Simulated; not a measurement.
# Molecular dynamics, with input and output: CH$_{6}$BCl (part 1 of 5)

CH$_{6}$BCl, computed with RKS PBE0-D4/cc-pVDZ.

It belongs to a series of runs on one base structure; here: dynamics from the highest image of the converged band. Figures and captions count atoms from 1; the log counts them from 0 in places.

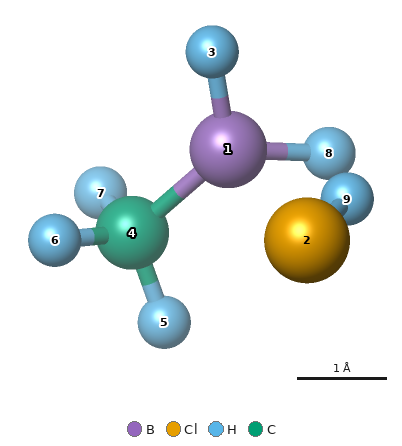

The structure as given in the input (ball-and-stick view, seen at a tilt; atoms are numbered from 1 in the order of the input).

Input:
```yaml
crystal:
  periodic: [false, false, false]
  atoms:
    - { symbol: B, position_ang: [0.007293, -0.317027, -0.064312] }
    - { symbol: Cl, position_ang: [-0.161623, -0.108252, 2.122286] }
    - { symbol: H, position_ang: [1.03366, 0.267673, -0.284805] }
    - { symbol: C, position_ang: [-1.391275, -0.000475, -0.691403] }
    - { symbol: H, position_ang: [-2.217781, -0.583312, -0.259346] }
    - { symbol: H, position_ang: [-1.633778, 1.070164, -0.602487] }
    - { symbol: H, position_ang: [-1.348547, -0.230847, -1.771297] }
    - { symbol: H, position_ang: [0.248868, -1.570162, 0.087111] }
    - { symbol: H, position_ang: [0.106385, -1.198361, 1.159856] }
basis:
  gaussian: { orbitals: cc-pVDZ }
hamiltonian:
  xc: pbe0
  dispersion: d4
md:
  timestep: 0.5
  n_steps: 200
  ensemble: nve
  temperature: 300.0
  initial_velocities: maxwell_boltzmann
  seed: 7088
```

Launch command:
```bash
dft run input.yaml --threads 1 --pin off --max-ram 2048MiB --backend cpu --events-out ev --progress --plain --runs-dir out
```

What the program printed:
```
Engine: dft, aarch64-unknown-linux-gnu
Functional definition: PBE0
  parameter a = 0.25
  parameter kappa = 0.804
  parameter beta = 0.06672455060314922
  exchange = (1 - a)*pbe_x(kappa = kappa, mu = beta*pi^2/3) + a*exact_x
  correlation = pbe_c(beta = beta)
831 factors; integrals over basis functions are off by at most 3.6e-4 eV
mean field evaluation 1: about -14322.4707 eV, gradient 4.0e1 eV
mean field evaluation 2: about -14321.2801 eV, gradient 4.4e1 eV
mean field evaluation 4: about -14326.5806 eV, gradient 1.6e0 eV
mean field evaluation 8: about -14326.6132 eV, gradient 3.4e-2 eV
mean field -14326.61324188 eV, -526.4933257120 hartree, gradient 2.1e-5 eV, S^2 0.000000; 0 other end points of the search recorded, 0 dependent functions left out
the calculation of the forces begins
reference -14326.61326486 eV, -526.4933265562 hartree; 17, 17 occupied and 59, 59 virtual orbitals, 831 factors
md step     0: t =     0.00 fs  T =   300.0 K  F+E_penalty+E_count = -14326.72554683 eV  E_kin = 0.271446 eV  conserved = -14326.45410083 eV  (24 SCF iters)
these checks for a lower state are left out or cut short: starts, cluster_reference, orbital_swaps, neighbouring_geometries, increment
831 factors; integrals over basis functions are off by at most 3.6e-4 eV
mean field evaluation 16: about -14326.5741 eV, gradient 9.2e-1 eV
mean field -14326.60232921 eV, -526.4929246785 hartree, gradient 2.0e-5 eV, S^2 0.000000; 0 other end points of the search recorded, 0 dependent functions left out
the calculation of the forces begins
reference -14326.60235215 eV, -526.4929255216 hartree; 17, 17 occupied and 59, 59 virtual orbitals, 831 factors
md step     1: t =     0.50 fs  T =   288.4 K  F+E_penalty+E_count = -14326.71472718 eV  E_kin = 0.260987 eV  conserved = -14326.45373996 eV  (27 SCF iters, 3 dispersion substeps)
[... from here on the SCF iterations and repeated set-up lines of each step are left out, up to the last step ...]
md step     2: t =     1.00 fs  T =   257.9 K  F+E_penalty+E_count = -14326.68652492 eV  E_kin = 0.233352 eV  conserved = -14326.45317305 eV  (27 SCF iters, 3 dispersion substeps)
md step     3: t =     1.50 fs  T =   217.5 K  F+E_penalty+E_count = -14326.64934862 eV  E_kin = 0.196763 eV  conserved = -14326.45258600 eV  (27 SCF iters, 3 dispersion substeps)
md step     4: t =     2.00 fs  T =   177.0 K  F+E_penalty+E_count = -14326.61221348 eV  E_kin = 0.160109 eV  conserved = -14326.45210408 eV  (28 SCF iters, 3 dispersion substeps)
md step     5: t =     2.50 fs  T =   144.6 K  F+E_penalty+E_count = -14326.58266517 eV  E_kin = 0.130868 eV  conserved = -14326.45179692 eV  (27 SCF iters, 3 dispersion substeps)
md step     6: t =     3.00 fs  T =   125.9 K  F+E_penalty+E_count = -14326.56556946 eV  E_kin = 0.113875 eV  conserved = -14326.45169488 eV  (22 SCF iters, 3 dispersion substeps)
md step     7: t =     3.50 fs  T =   122.4 K  F+E_penalty+E_count = -14326.56255354 eV  E_kin = 0.110750 eV  conserved = -14326.45180305 eV  (22 SCF iters, 3 dispersion substeps)
md step     8: t =     4.00 fs  T =   132.4 K  F+E_penalty+E_count = -14326.57190152 eV  E_kin = 0.119795 eV  conserved = -14326.45210633 eV  (28 SCF iters, 3 dispersion substeps)
md step     9: t =     4.50 fs  T =   150.6 K  F+E_penalty+E_count = -14326.58882972 eV  E_kin = 0.136265 eV  conserved = -14326.45256428 eV  (28 SCF iters, 3 dispersion substeps)
md step    10: t =     5.00 fs  T =   169.2 K  F+E_penalty+E_count = -14326.60621450 eV  E_kin = 0.153117 eV  conserved = -14326.45309704 eV  (28 SCF iters, 3 dispersion substeps)
md step    11: t =     5.50 fs  T =   179.5 K  F+E_penalty+E_count = -14326.61596693 eV  E_kin = 0.162397 eV  conserved = -14326.45356958 eV  (27 SCF iters, 3 dispersion substeps)
md step    12: t =     6.00 fs  T =   174.0 K  F+E_penalty+E_count = -14326.61124024 eV  E_kin = 0.157446 eV  conserved = -14326.45379449 eV  (27 SCF iters, 3 dispersion substeps)
md step    13: t =     6.50 fs  T =   150.0 K  F+E_penalty+E_count = -14326.58932906 eV  E_kin = 0.135741 eV  conserved = -14326.45358847 eV  (27 SCF iters, 3 dispersion substeps)
md step    14: t =     7.00 fs  T =   112.1 K  F+E_penalty+E_count = -14326.55430544 eV  E_kin = 0.101404 eV  conserved = -14326.45290194 eV  (27 SCF iters, 3 dispersion substeps)
md step    15: t =     7.50 fs  T =    72.4 K  F+E_penalty+E_count = -14326.51744339 eV  E_kin = 0.065484 eV  conserved = -14326.45195941 eV  (29 SCF iters, 3 dispersion substeps)
md step    16: t =     8.00 fs  T =    46.7 K  F+E_penalty+E_count = -14326.49352671 eV  E_kin = 0.042286 eV  conserved = -14326.45124069 eV  (22 SCF iters, 3 dispersion substeps)
md step    17: t =     8.50 fs  T =    46.9 K  F+E_penalty+E_count = -14326.49358433 eV  E_kin = 0.042395 eV  conserved = -14326.45118919 eV  (22 SCF iters, 3 dispersion substeps)
md step    18: t =     9.00 fs  T =    73.5 K  F+E_penalty+E_count = -14326.51838783 eV  E_kin = 0.066539 eV  conserved = -14326.45184921 eV  (25 SCF iters, 3 dispersion substeps)
md step    19: t =     9.50 fs  T =   116.0 K  F+E_penalty+E_count = -14326.55781834 eV  E_kin = 0.104995 eV  conserved = -14326.45282349 eV  (29 SCF iters, 3 dispersion substeps)
md step    20: t =    10.00 fs  T =   158.1 K  F+E_penalty+E_count = -14326.59668520 eV  E_kin = 0.143082 eV  conserved = -14326.45360317 eV  (28 SCF iters, 3 dispersion substeps)
md step    21: t =    10.50 fs  T =   186.2 K  F+E_penalty+E_count = -14326.62236471 eV  E_kin = 0.168460 eV  conserved = -14326.45390442 eV  (28 SCF iters, 3 dispersion substeps)
md step    22: t =    11.00 fs  T =   194.1 K  F+E_penalty+E_count = -14326.62933864 eV  E_kin = 0.175599 eV  conserved = -14326.45373929 eV  (27 SCF iters, 3 dispersion substeps)
md step    23: t =    11.50 fs  T =   183.5 K  F+E_penalty+E_count = -14326.61934821 eV  E_kin = 0.166061 eV  conserved = -14326.45328716 eV  (27 SCF iters, 3 dispersion substeps)
md step    24: t =    12.00 fs  T =   161.5 K  F+E_penalty+E_count = -14326.59885823 eV  E_kin = 0.146109 eV  conserved = -14326.45274910 eV  (27 SCF iters, 3 dispersion substeps)
md step    25: t =    12.50 fs  T =   136.7 K  F+E_penalty+E_count = -14326.57598604 eV  E_kin = 0.123713 eV  conserved = -14326.45227254 eV  (29 SCF iters, 3 dispersion substeps)
md step    26: t =    13.00 fs  T =   117.3 K  F+E_penalty+E_count = -14326.55811990 eV  E_kin = 0.106180 eV  conserved = -14326.45194011 eV  (23 SCF iters, 3 dispersion substeps)
md step    27: t =    13.50 fs  T =   109.1 K  F+E_penalty+E_count = -14326.55050099 eV  E_kin = 0.098714 eV  conserved = -14326.45178667 eV  (21 SCF iters, 3 dispersion substeps)
md step    28: t =    14.00 fs  T =   114.7 K  F+E_penalty+E_count = -14326.55557034 eV  E_kin = 0.103751 eV  conserved = -14326.45181974 eV  (22 SCF iters, 3 dispersion substeps)
md step    29: t =    14.50 fs  T =   133.5 K  F+E_penalty+E_count = -14326.57279210 eV  E_kin = 0.120759 eV  conserved = -14326.45203302 eV  (22 SCF iters, 3 dispersion substeps)
md step    30: t =    15.00 fs  T =   161.8 K  F+E_penalty+E_count = -14326.59876197 eV  E_kin = 0.146356 eV  conserved = -14326.45240625 eV  (22 SCF iters, 3 dispersion substeps)
md step    31: t =    15.50 fs  T =   193.1 K  F+E_penalty+E_count = -14326.62758815 eV  E_kin = 0.174693 eV  conserved = -14326.45289497 eV  (27 SCF iters, 3 dispersion substeps)
md step    32: t =    16.00 fs  T =   219.1 K  F+E_penalty+E_count = -14326.65169992 eV  E_kin = 0.198288 eV  conserved = -14326.45341153 eV  (28 SCF iters, 3 dispersion substeps)
md step    33: t =    16.50 fs  T =   231.6 K  F+E_penalty+E_count = -14326.66334222 eV  E_kin = 0.209532 eV  conserved = -14326.45381051 eV  (27 SCF iters, 3 dispersion substeps)
md step    34: t =    17.00 fs  T =   224.4 K  F+E_penalty+E_count = -14326.65691142 eV  E_kin = 0.203007 eV  conserved = -14326.45390445 eV  (28 SCF iters, 3 dispersion substeps)
md step    35: t =    17.50 fs  T =   197.0 K  F+E_penalty+E_count = -14326.63179475 eV  E_kin = 0.178252 eV  conserved = -14326.45354252 eV  (28 SCF iters, 3 dispersion substeps)
md step    36: t =    18.00 fs  T =   156.6 K  F+E_penalty+E_count = -14326.59444682 eV  E_kin = 0.141695 eV  conserved = -14326.45275163 eV  (29 SCF iters, 3 dispersion substeps)
md step    37: t =    18.50 fs  T =   116.9 K  F+E_penalty+E_count = -14326.55764677 eV  E_kin = 0.105807 eV  conserved = -14326.45184019 eV  (26 SCF iters, 3 dispersion substeps)
md step    38: t =    19.00 fs  T =    93.2 K  F+E_penalty+E_count = -14326.53561519 eV  E_kin = 0.084320 eV  conserved = -14326.45129519 eV  (22 SCF iters, 3 dispersion substeps)
md step    39: t =    19.50 fs  T =    94.2 K  F+E_penalty+E_count = -14326.53672390 eV  E_kin = 0.085277 eV  conserved = -14326.45144658 eV  (23 SCF iters, 3 dispersion substeps)
md step    40: t =    20.00 fs  T =   117.7 K  F+E_penalty+E_count = -14326.55867098 eV  E_kin = 0.106482 eV  conserved = -14326.45218935 eV  (23 SCF iters, 3 dispersion substeps)
md step    41: t =    20.50 fs  T =   151.3 K  F+E_penalty+E_count = -14326.59001086 eV  E_kin = 0.136935 eV  conserved = -14326.45307586 eV  (29 SCF iters, 3 dispersion substeps)
md step    42: t =    21.00 fs  T =   180.2 K  F+E_penalty+E_count = -14326.61675767 eV  E_kin = 0.163088 eV  conserved = -14326.45366923 eV  (28 SCF iters, 3 dispersion substeps)
md step    43: t =    21.50 fs  T =   193.7 K  F+E_penalty+E_count = -14326.62904684 eV  E_kin = 0.175255 eV  conserved = -14326.45379211 eV  (27 SCF iters, 3 dispersion substeps)
md step    44: t =    22.00 fs  T =   188.5 K  F+E_penalty+E_count = -14326.62411645 eV  E_kin = 0.170598 eV  conserved = -14326.45351891 eV  (28 SCF iters, 3 dispersion substeps)
md step    45: t =    22.50 fs  T =   168.5 K  F+E_penalty+E_count = -14326.60547167 eV  E_kin = 0.152435 eV  conserved = -14326.45303636 eV  (28 SCF iters, 3 dispersion substeps)
md step    46: t =    23.00 fs  T =   141.1 K  F+E_penalty+E_count = -14326.58016543 eV  E_kin = 0.127642 eV  conserved = -14326.45252312 eV  (29 SCF iters, 3 dispersion substeps)
md step    47: t =    23.50 fs  T =   114.9 K  F+E_penalty+E_count = -14326.55602161 eV  E_kin = 0.103922 eV  conserved = -14326.45209943 eV  (28 SCF iters, 3 dispersion substeps)
md step    48: t =    24.00 fs  T =    97.1 K  F+E_penalty+E_count = -14326.53965856 eV  E_kin = 0.087831 eV  conserved = -14326.45182745 eV  (22 SCF iters, 3 dispersion substeps)
md step    49: t =    24.50 fs  T =    92.5 K  F+E_penalty+E_count = -14326.53539249 eV  E_kin = 0.083661 eV  conserved = -14326.45173125 eV  (23 SCF iters, 3 dispersion substeps)
md step    50: t =    25.00 fs  T =   102.7 K  F+E_penalty+E_count = -14326.54476553 eV  E_kin = 0.092950 eV  conserved = -14326.45181599 eV  (22 SCF iters, 3 dispersion substeps)
md step    51: t =    25.50 fs  T =   126.4 K  F+E_penalty+E_count = -14326.56642659 eV  E_kin = 0.114351 eV  conserved = -14326.45207585 eV  (29 SCF iters, 3 dispersion substeps)
md step    52: t =    26.00 fs  T =   158.9 K  F+E_penalty+E_count = -14326.59624581 eV  E_kin = 0.143756 eV  conserved = -14326.45248992 eV  (29 SCF iters, 3 dispersion substeps)
md step    53: t =    26.50 fs  T =   193.1 K  F+E_penalty+E_count = -14326.62773841 eV  E_kin = 0.174734 eV  conserved = -14326.45300399 eV  (28 SCF iters, 3 dispersion substeps)
md step    54: t =    27.00 fs  T =   220.5 K  F+E_penalty+E_count = -14326.65304908 eV  E_kin = 0.199541 eV  conserved = -14326.45350831 eV  (28 SCF iters, 3 dispersion substeps)
md step    55: t =    27.50 fs  T =   233.1 K  F+E_penalty+E_count = -14326.66478401 eV  E_kin = 0.210955 eV  conserved = -14326.45382910 eV  (28 SCF iters, 3 dispersion substeps)
md step    56: t =    28.00 fs  T =   226.5 K  F+E_penalty+E_count = -14326.65872495 eV  E_kin = 0.204955 eV  conserved = -14326.45376995 eV  (28 SCF iters, 3 dispersion substeps)
md step    57: t =    28.50 fs  T =   202.8 K  F+E_penalty+E_count = -14326.63670315 eV  E_kin = 0.183473 eV  conserved = -14326.45322991 eV  (26 SCF iters, 3 dispersion substeps)
md step    58: t =    29.00 fs  T =   171.8 K  F+E_penalty+E_count = -14326.60782502 eV  E_kin = 0.155467 eV  conserved = -14326.45235829 eV  (28 SCF iters, 3 dispersion substeps)
md step    59: t =    29.50 fs  T =   148.4 K  F+E_penalty+E_count = -14326.58588620 eV  E_kin = 0.134298 eV  conserved = -14326.45158800 eV  (27 SCF iters, 3 dispersion substeps)
md step    60: t =    30.00 fs  T =   145.2 K  F+E_penalty+E_count = -14326.58275423 eV  E_kin = 0.131360 eV  conserved = -14326.45139471 eV  (28 SCF iters, 3 dispersion substeps)
md step    61: t =    30.50 fs  T =   165.2 K  F+E_penalty+E_count = -14326.60137210 eV  E_kin = 0.149458 eV  conserved = -14326.45191377 eV  (28 SCF iters, 3 dispersion substeps)
md step    62: t =    31.00 fs  T =   200.0 K  F+E_penalty+E_count = -14326.63380635 eV  E_kin = 0.180991 eV  conserved = -14326.45281538 eV  (27 SCF iters, 3 dispersion substeps)
md step    63: t =    31.50 fs  T =   234.8 K  F+E_penalty+E_count = -14326.66607470 eV  E_kin = 0.212489 eV  conserved = -14326.45358558 eV  (28 SCF iters, 3 dispersion substeps)
md step    64: t =    32.00 fs  T =   256.3 K  F+E_penalty+E_count = -14326.68580768 eV  E_kin = 0.231911 eV  conserved = -14326.45389643 eV  (28 SCF iters, 3 dispersion substeps)
md step    65: t =    32.50 fs  T =   258.3 K  F+E_penalty+E_count = -14326.68740117 eV  E_kin = 0.233671 eV  conserved = -14326.45372972 eV  (27 SCF iters, 3 dispersion substeps)
md step    66: t =    33.00 fs  T =   242.4 K  F+E_penalty+E_count = -14326.67262282 eV  E_kin = 0.219357 eV  conserved = -14326.45326586 eV  (27 SCF iters, 3 dispersion substeps)
md step    67: t =    33.50 fs  T =   215.9 K  F+E_penalty+E_count = -14326.64808816 eV  E_kin = 0.195366 eV  conserved = -14326.45272208 eV  (27 SCF iters, 3 dispersion substeps)
md step    68: t =    34.00 fs  T =   187.6 K  F+E_penalty+E_count = -14326.62197041 eV  E_kin = 0.169714 eV  conserved = -14326.45225619 eV  (28 SCF iters, 3 dispersion substeps)
md step    69: t =    34.50 fs  T =   165.3 K  F+E_penalty+E_count = -14326.60147284 eV  E_kin = 0.149527 eV  conserved = -14326.45194626 eV  (29 SCF iters, 3 dispersion substeps)
md step    70: t =    35.00 fs  T =   154.4 K  F+E_penalty+E_count = -14326.59147718 eV  E_kin = 0.139664 eV  conserved = -14326.45181280 eV  (28 SCF iters, 3 dispersion substeps)
md step    71: t =    35.50 fs  T =   157.2 K  F+E_penalty+E_count = -14326.59410498 eV  E_kin = 0.142256 eV  conserved = -14326.45184937 eV  (29 SCF iters, 3 dispersion substeps)
md step    72: t =    36.00 fs  T =   173.2 K  F+E_penalty+E_count = -14326.60875278 eV  E_kin = 0.156709 eV  conserved = -14326.45204348 eV  (28 SCF iters, 3 dispersion substeps)
md step    73: t =    36.50 fs  T =   198.8 K  F+E_penalty+E_count = -14326.63229495 eV  E_kin = 0.179917 eV  conserved = -14326.45237842 eV  (28 SCF iters, 3 dispersion substeps)
md step    74: t =    37.00 fs  T =   228.3 K  F+E_penalty+E_count = -14326.65941712 eV  E_kin = 0.206598 eV  conserved = -14326.45281872 eV  (28 SCF iters, 3 dispersion substeps)
md step    75: t =    37.50 fs  T =   254.2 K  F+E_penalty+E_count = -14326.68328708 eV  E_kin = 0.230001 eV  conserved = -14326.45328627 eV  (29 SCF iters, 3 dispersion substeps)
md step    76: t =    38.00 fs  T =   268.8 K  F+E_penalty+E_count = -14326.69689113 eV  E_kin = 0.243247 eV  conserved = -14326.45364424 eV  (25 SCF iters, 3 dispersion substeps)
md step    77: t =    38.50 fs  T =   266.9 K  F+E_penalty+E_count = -14326.69522093 eV  E_kin = 0.241506 eV  conserved = -14326.45371519 eV  (27 SCF iters, 3 dispersion substeps)
md step    78: t =    39.00 fs  T =   248.2 K  F+E_penalty+E_count = -14326.67793870 eV  E_kin = 0.224574 eV  conserved = -14326.45336519 eV  (27 SCF iters, 3 dispersion substeps)
md step    79: t =    39.50 fs  T =   219.4 K  F+E_penalty+E_count = -14326.65119383 eV  E_kin = 0.198552 eV  conserved = -14326.45264171 eV  (27 SCF iters, 3 dispersion substeps)
md step    80: t =    40.00 fs  T =   193.1 K  F+E_penalty+E_count = -14326.62660252 eV  E_kin = 0.174747 eV  conserved = -14326.45185577 eV  (27 SCF iters, 3 dispersion substeps)
md step    81: t =    40.50 fs  T =   182.3 K  F+E_penalty+E_count = -14326.61638380 eV  E_kin = 0.164930 eV  conserved = -14326.45145375 eV  (27 SCF iters, 3 dispersion substeps)
md step    82: t =    41.00 fs  T =   193.4 K  F+E_penalty+E_count = -14326.62671214 eV  E_kin = 0.175019 eV  conserved = -14326.45169327 eV  (27 SCF iters, 3 dispersion substeps)
md step    83: t =    41.50 fs  T =   222.7 K  F+E_penalty+E_count = -14326.65395463 eV  E_kin = 0.201532 eV  conserved = -14326.45242228 eV  (27 SCF iters, 3 dispersion substeps)
md step    84: t =    42.00 fs  T =   258.3 K  F+E_penalty+E_count = -14326.68688372 eV  E_kin = 0.233672 eV  conserved = -14326.45321128 eV  (27 SCF iters, 3 dispersion substeps)
md step    85: t =    42.50 fs  T =   286.6 K  F+E_penalty+E_count = -14326.71302922 eV  E_kin = 0.259346 eV  conserved = -14326.45368339 eV  (28 SCF iters, 3 dispersion substeps)
md step    86: t =    43.00 fs  T =   299.2 K  F+E_penalty+E_count = -14326.72445105 eV  E_kin = 0.270735 eV  conserved = -14326.45371631 eV  (28 SCF iters, 3 dispersion substeps)
md step    87: t =    43.50 fs  T =   294.5 K  F+E_penalty+E_count = -14326.71986736 eV  E_kin = 0.266457 eV  conserved = -14326.45341084 eV  (27 SCF iters, 3 dispersion substeps)
md step    88: t =    44.00 fs  T =   276.8 K  F+E_penalty+E_count = -14326.70337335 eV  E_kin = 0.250419 eV  conserved = -14326.45295478 eV  (28 SCF iters, 3 dispersion substeps)
md step    89: t =    44.50 fs  T =   253.3 K  F+E_penalty+E_count = -14326.68167665 eV  E_kin = 0.229166 eV  conserved = -14326.45251066 eV  (27 SCF iters, 3 dispersion substeps)
md step    90: t =    45.00 fs  T =   231.4 K  F+E_penalty+E_count = -14326.66156158 eV  E_kin = 0.209390 eV  conserved = -14326.45217167 eV  (27 SCF iters, 3 dispersion substeps)
md step    91: t =    45.50 fs  T =   217.0 K  F+E_penalty+E_count = -14326.64833443 eV  E_kin = 0.196365 eV  conserved = -14326.45196991 eV  (27 SCF iters, 3 dispersion substeps)
md step    92: t =    46.00 fs  T =   213.6 K  F+E_penalty+E_count = -14326.64519945 eV  E_kin = 0.193293 eV  conserved = -14326.45190620 eV  (27 SCF iters, 3 dispersion substeps)
md step    93: t =    46.50 fs  T =   222.3 K  F+E_penalty+E_count = -14326.65315704 eV  E_kin = 0.201181 eV  conserved = -14326.45197650 eV  (28 SCF iters, 3 dispersion substeps)
md step    94: t =    47.00 fs  T =   241.9 K  F+E_penalty+E_count = -14326.67104477 eV  E_kin = 0.218865 eV  conserved = -14326.45218000 eV  (27 SCF iters, 3 dispersion substeps)
md step    95: t =    47.50 fs  T =   268.7 K  F+E_penalty+E_count = -14326.69559127 eV  E_kin = 0.243083 eV  conserved = -14326.45250854 eV  (24 SCF iters, 3 dispersion substeps)
md step    96: t =    48.00 fs  T =   297.0 K  F+E_penalty+E_count = -14326.72163287 eV  E_kin = 0.268709 eV  conserved = -14326.45292397 eV  (28 SCF iters, 3 dispersion substeps)
md step    97: t =    48.50 fs  T =   319.9 K  F+E_penalty+E_count = -14326.74282284 eV  E_kin = 0.289488 eV  conserved = -14326.45333444 eV  (27 SCF iters, 3 dispersion substeps)
md step    98: t =    49.00 fs  T =   331.1 K  F+E_penalty+E_count = -14326.75315026 eV  E_kin = 0.299560 eV  conserved = -14326.45359036 eV  (27 SCF iters, 3 dispersion substeps)
md step    99: t =    49.50 fs  T =   326.8 K  F+E_penalty+E_count = -14326.74926159 eV  E_kin = 0.295735 eV  conserved = -14326.45352664 eV  (27 SCF iters, 3 dispersion substeps)
md step   100: t =    50.00 fs  T =   309.2 K  F+E_penalty+E_count = -14326.73286855 eV  E_kin = 0.279802 eV  conserved = -14326.45306664 eV  (27 SCF iters, 3 dispersion substeps)
md step   101: t =    50.50 fs  T =   286.6 K  F+E_penalty+E_count = -14326.71166775 eV  E_kin = 0.259324 eV  conserved = -14326.45234368 eV  (27 SCF iters, 3 dispersion substeps)
md step   102: t =    51.00 fs  T =   271.2 K  F+E_penalty+E_count = -14326.69708534 eV  E_kin = 0.245373 eV  conserved = -14326.45171246 eV  (28 SCF iters, 3 dispersion substeps)
```

Timing: the PBE0-D4/cc-pVDZ dynamics run behind this (9 atoms in its input) took 8.9 min of wall time on one thread of Arm Neoverse V1, with a peak memory of 0.14 GiB. The host was shared, so the time is rough. The program was a development build.
